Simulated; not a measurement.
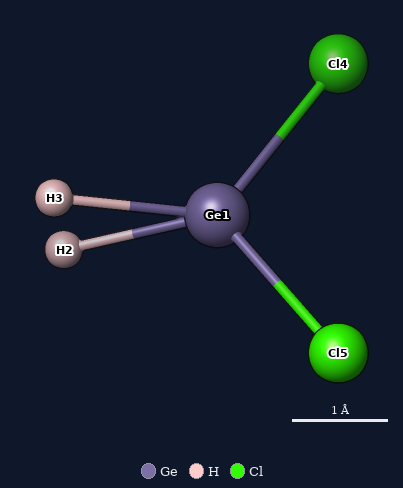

Fig. 1: The input geometry (ball-and-stick view, seen at a tilt; atoms are numbered from 1 in the order of the input). Sticks mark near contacts. Bond lengths as drawn: Cl–Ge 2.22 Å and Ge–H 1.75 Å.

**Geometry relaxation, with input and output: GeH$_{2}$Cl$_{2}$**

System: GeH$_{2}$Cl$_{2}$.
Method: RHF/def2-SVP.

The input holds or restrains some coordinates. It belongs to a series of runs on one base structure; here: pulled along the bonds that form and break, towards end A. Figures and captions count atoms from 1; the log counts them from 0 in places.

The program's output:
```
The last accepted step is kept in [file] (removed where the run ends without a failure and the disk answers)
Engine: dft, x86_64-unknown-linux-gnu
Functional definition: HF
  exchange = exact_x
  correlation = 0
787 factors; integrals over basis functions are off by at most 2.7e-4 eV
mean field evaluation 1: about -81491.0624 eV, gradient 2.1e1 eV
mean field evaluation 2: about -81491.0843 eV, gradient 2.1e1 eV
mean field evaluation 4: about -81492.8987 eV, gradient 1.9e0 eV
mean field evaluation 8: about -81492.9222 eV, gradient 1.4e-3 eV
mean field evaluation 16: about -81493.7938 eV, gradient 4.1e0 eV
mean field evaluation 32: about -81493.0638 eV, gradient 3.4e0 eV
mean field -81494.08265180 eV, -2994.8522987805 hartree, gradient 2.0e-5 eV, S^2 0.000000; 1 other end points of the search recorded, 0 dependent functions left out
the calculation of the forces begins
reference -81494.08265180 eV, -2994.8522987805 hartree; 34, 34 occupied and 44, 44 virtual orbitals, 787 factors
relax step   1: F+E_penalty+E_count = -81494.08265180 eV  Δ(F+E_penalty+E_count) = +0.000e0 eV  max|allowed force component| = 3.985e0 eV/Å  E_restraint = 12.03809692 eV  max|allowed force component, restraints' pulls added| = 2.671e1 eV/Å  Δτ_max = 0.0000 Å  (128 SCF iters, accepted)
  distance H 1 - H 2 = 1.0100 Å
  distance Ge 0 - H 1 = 1.7499 Å
  distance Ge 0 - H 2 = 1.7500 Å
these checks for a lower state are left out or cut short: starts, cluster_reference, orbital_swaps, neighbouring_geometries, increment
787 factors; integrals over basis functions are off by at most 6.0e-4 eV
mean field evaluation 64: about -81495.3377 eV, gradient 1.1e1 eV
mean field -81495.97882523 eV, -2994.9219818688 hartree, gradient 3.5e-5 eV, S^2 0.000000; 1 other end points of the search recorded, 0 dependent functions left out
the calculation of the forces begins
reference -81495.97882523 eV, -2994.9219818688 hartree; 34, 34 occupied and 44, 44 virtual orbitals, 787 factors
relax step   2: F+E_penalty+E_count = -81495.97882523 eV  Δ(F+E_penalty+E_count) = -1.896e0 eV  max|allowed force component| = 4.118e0 eV/Å  E_restraint = 3.92278448 eV  max|allowed force component, restraints' pulls added| = 1.660e1 eV/Å  Δτ_max = 0.1950 Å  (46 SCF iters, accepted)
  distance H 1 - H 2 = 1.3785 Å
  distance Ge 0 - H 1 = 1.6717 Å
  distance Ge 0 - H 2 = 1.6718 Å
these checks for a lower state are left out or cut short: starts, cluster_reference, orbital_swaps, neighbouring_geometries, increment
787 factors; integrals over basis functions are off by at most 8.0e-4 eV
mean field -81497.70696788 eV, -2994.9854899399 hartree, gradient 3.0e-5 eV, S^2 0.000000; 0 other end points of the search recorded, 0 dependent functions left out
the calculation of the forces begins
reference -81497.70696788 eV, -2994.9854899399 hartree; 34, 34 occupied and 44, 44 virtual orbitals, 787 factors
relax step   3: F+E_penalty+E_count = -81497.70696788 eV  Δ(F+E_penalty+E_count) = -1.728e0 eV  max|allowed force component| = 2.950e0 eV/Å  E_restraint = 0.32488488 eV  max|allowed force component, restraints' pulls added| = 6.068e0 eV/Å  Δτ_max = 0.1949 Å  (33 SCF iters, accepted)
  distance H 1 - H 2 = 1.7337 Å
  distance Ge 0 - H 1 = 1.6033 Å
  distance Ge 0 - H 2 = 1.6034 Å
these checks for a lower state are left out or cut short: starts, cluster_reference, orbital_swaps, neighbouring_geometries, increment
787 factors; integrals over basis functions are off by at most 1.0e-3 eV
mean field -81498.83297208 eV, -2995.0268698310 hartree, gradient 2.3e-5 eV, S^2 0.000000; 0 other end points of the search recorded, 0 dependent functions left out
the calculation of the forces begins
reference -81498.83297208 eV, -2995.0268698310 hartree; 34, 34 occupied and 44, 44 virtual orbitals, 787 factors
relax step   4: F+E_penalty+E_count = -81498.83297208 eV  Δ(F+E_penalty+E_count) = -1.126e0 eV  max|allowed force component| = 2.056e0 eV/Å  E_restraint = 0.08743242 eV  max|allowed force component, restraints' pulls added| = 5.886e-1 eV/Å  Δτ_max = 0.1643 Å  (32 SCF iters, accepted)
  distance H 1 - H 2 = 1.9310 Å
  distance Ge 0 - H 1 = 1.5302 Å
  distance Ge 0 - H 2 = 1.5302 Å
these checks for a lower state are left out or cut short: starts, cluster_reference, orbital_swaps, neighbouring_geometries, increment
787 factors; integrals over basis functions are off by at most 1.0e-3 eV
mean field -81498.95835341 eV, -2995.0314775097 hartree, gradient 2.5e-5 eV, S^2 0.000000; 0 other end points of the search recorded, 0 dependent functions left out
the calculation of the forces begins
reference -81498.95835341 eV, -2995.0314775097 hartree; 34, 34 occupied and 44, 44 virtual orbitals, 787 factors
relax step   5: F+E_penalty+E_count = -81498.95835341 eV  Δ(F+E_penalty+E_count) = -1.254e-1 eV  max|allowed force component| = 1.968e0 eV/Å  E_restraint = 0.13884948 eV  max|allowed force component, restraints' pulls added| = 9.137e-2 eV/Å  Δτ_max = 0.0782 Å  (32 SCF iters, accepted)
  distance H 1 - H 2 = 1.9420 Å
  distance Ge 0 - H 1 = 1.5144 Å
  distance Ge 0 - H 2 = 1.5144 Å
787 factors; integrals over basis functions are off by at most 1.0e-3 eV
mean field evaluation 96: about -81498.9567 eV, gradient 5.1e-1 eV
```

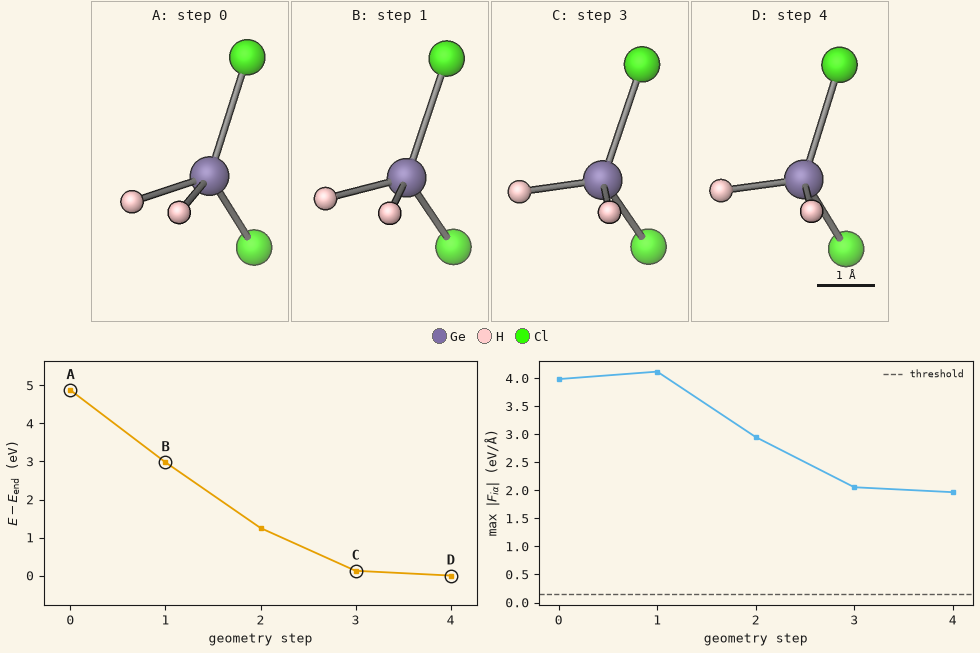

Fig. 2: Frames of the restrained relaxation (ball-and-stick view, seen at a tilt) above the curves, on which the letters mark them (the first geometry is step 0 here and step 1 in the log).

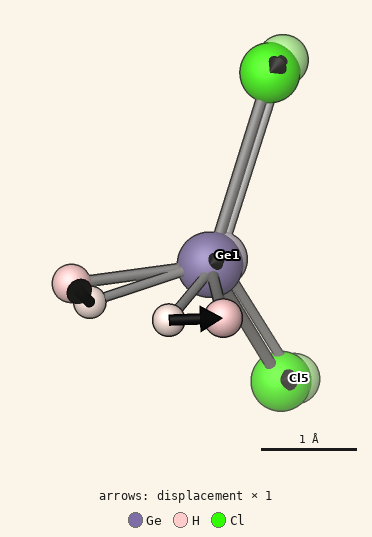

Fig. 3: Start (faint) and end (solid) with the displacements as black arrows, at true length (ball-and-stick view, seen at a tilt). The two geometries are laid on each other by the best rigid fit. The largest moves after the best rigid fit, 0.57 Å, are those of H2 and H3. Largest moves by element: H 0.57 Å, Cl 0.25 Å, Ge 0.18 Å. Distances before and after: Ge1–H2 1.750 → 1.514 Å, Ge1–Cl4 2.218 → 2.133 Å. Among the angles that change: H2–Ge1–H3 33.5° → 79.8°, H2–Ge1–Cl4 123.5° → 115.9°. After 4 geometry steps the energy has fallen by 4.876 eV. Largest force component: 4 eV/Å at the start, 2 eV/Å at the end. (Atoms are counted from 1 in the order of the input.)

```
mean field -81498.95835341 eV, -2995.0314775097 hartree, gradient 2.5e-5 eV, S^2 0.000000; 1 other end points of the search recorded, 0 dependent functions left out
the calculation of the forces begins
reference -81498.95835341 eV, -2995.0314775097 hartree; 34, 34 occupied and 44, 44 virtual orbitals, 787 factors
Total energy: -81498.95835341 eV, -2995.0314775097 hartree
Atom 0 at     0.146130    -0.000000     0.103426 Å, force     1.428868    -0.000000     1.010848 eV/Å
Atom 1 at     0.534277     0.000000     1.567260 Å, force    -1.730327     0.000000     1.008443 eV/Å
Atom 2 at     1.655653     0.000000    -0.018268 Å, force     0.374316     0.000000    -1.967568 eV/Å
Atom 3 at    -0.845680     1.753208    -0.597959 Å, force    -0.036428    -0.009645    -0.025861 eV/Å
Atom 4 at    -0.845680    -1.753208    -0.597959 Å, force    -0.036428     0.009645    -0.025861 eV/Å
Dipole moment:     0.182703    -0.000000     0.129168 e Å
```

Trajectory as extended XYZ (Å, eV, eV/Å), 5 frames, from step=1 to step=5:
```
5
Properties=species:S:1:pos:R:3:forces:R:3 step=1 energy=-81494.08265
Ge    0.0000    0.0000    0.0000    2.1738   0.0000   1.5355
H     1.0763    0.0000    1.3798   -3.8325   0.0000   1.1146
H     1.6596    0.0000    0.5553   -0.2275   0.0000  -3.9848
Cl   -1.0456    1.8115   -0.7393    0.9431  -1.0444   0.6673
Cl   -1.0456   -1.8115   -0.7393    0.9431   1.0444   0.6673
5
Properties=species:S:1:pos:R:3:forces:R:3 step=2 energy=-81495.97882
Ge    0.0724    0.0000    0.0512    2.3781   0.0000   1.6826
H     0.9178    0.0000    1.4934   -4.0510   0.0000   0.8946
H     1.7139    0.0000    0.3681   -0.5064   0.0000  -4.1179
Cl   -1.0298    1.7939   -0.7281    1.0896  -1.3945   0.7703
Cl   -1.0298   -1.7939   -0.7281    1.0896   1.3945   0.7703
5
Properties=species:S:1:pos:R:3:forces:R:3 step=3 energy=-81497.70697
Ge    0.1491    0.0000    0.1054    1.2926   0.0000   0.9149
H     0.7497    0.0000    1.5920   -2.9503   0.0000   0.3611
H     1.7509    0.0000    0.1767   -0.6428   0.0000  -2.9023
Cl   -1.0025    1.7567   -0.7088    1.1502  -1.3214   0.8132
Cl   -1.0025   -1.7567   -0.7088    1.1502   1.3214   0.8132
5
Properties=species:S:1:pos:R:3:forces:R:3 step=4 energy=-81498.83297
Ge    0.1739    0.0000    0.1231    0.7520   0.0000   0.5312
H     0.5857    0.0000    1.5969   -1.9113   0.0000   0.7621
H     1.7006    0.0000    0.0203    0.0815   0.0000  -2.0559
Cl   -0.9077    1.7350   -0.6419    0.5389  -0.5886   0.3813
Cl   -0.9077   -1.7350   -0.6419    0.5389   0.5886   0.3813
5
Properties=species:S:1:pos:R:3:forces:R:3 step=5 energy=-81498.95835
Ge    0.1461    0.0000    0.1034    1.4289   0.0000   1.0108
H     0.5343    0.0000    1.5673   -1.7303   0.0000   1.0084
H     1.6557    0.0000   -0.0183    0.3743   0.0000  -1.9676
Cl   -0.8457    1.7532   -0.5980   -0.0364  -0.0096  -0.0259
Cl   -0.8457   -1.7532   -0.5980   -0.0364   0.0096  -0.0259
```

The run was set up as follows.

Input:
```yaml
crystal:
  periodic: [false, false, false]
  atoms:
    - { symbol: Ge, position_ang: [0.0, 0.0, 0.0] }
    - { symbol: H, position_ang: [1.0763, 0.0, 1.3798] }
    - { symbol: H, position_ang: [1.6596, 0.0, 0.5553] }
    - { symbol: Cl, position_ang: [-1.0456, 1.8115, -0.7393] }
    - { symbol: Cl, position_ang: [-1.0456, -1.8115, -0.7393] }
basis:
  gaussian: { orbitals: def2-SVP }
hamiltonian:
  xc: hf
relax:
  f_tol: 0.15
  max_steps: 25
  restrain:
    - { distance: [1, 2], at: 1.86, k: 30.0 }
    - { distance: [0, 1], at: 1.55, k: 30.0 }
    - { distance: [0, 2], at: 1.55, k: 30.0 }
```

Command:
```bash
dft run input.yaml --threads 1 --pin off --max-ram 2048MiB --backend cpu --events-out ev --progress --plain --runs-dir out
```

Key numbers:

| quantity | value |
| --- | --- |
| outcome | converged under the restraints of the input |
| total energy | −81498.9584 eV |
| mean-field energy | −81498.9584 eV |
| largest force (length of the vector) at the end, held atoms and coordinates included | 2.003 eV/Å |
| hardware | 1 thread of AMD EPYC (Zen 5), 24 GiB of memory available, shared host |
| wall time | 4 s |
| peak memory | 0.19 GiB |
